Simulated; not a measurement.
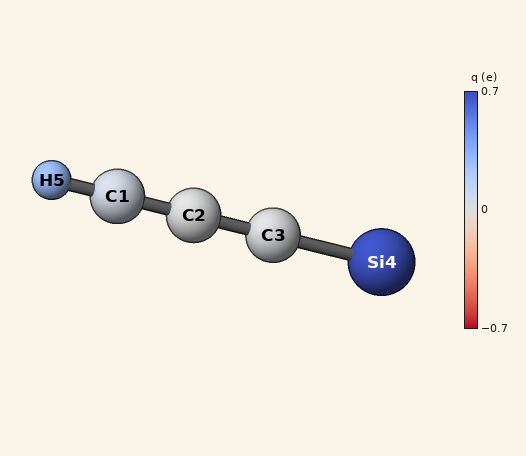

Atoms are coloured by their Mulliken charges. The species has charge +1 and is a spin singlet. The computed structure is the end point of a PBE0-D4/def2-TZVP optimisation. No frequency run is at hand to confirm it as a minimum. Level of theory: RKS PBE0-D4/def2-TZVP.

> Which atom carries the highest charge (most positive or least negative)?

Si4 (0.67 e).

> And the lowest?

C2 (0.00 e).

Give the Mulliken charges atom by atom.

```tsv
atom	value (e)
C1	0.05
C2	0.00
C3	0.01
Si4	0.67
H5	0.27
```

Mulliken values depend strongly on the basis set and can even reverse the polarity of a bond.

The PBE0-D4/def2-TZVP relaxation behind this (5 atoms in its input) took 2 min of wall time on 2 threads of AMD EPYC 7B13. The host was shared, so the time is rough. The program was a development build.
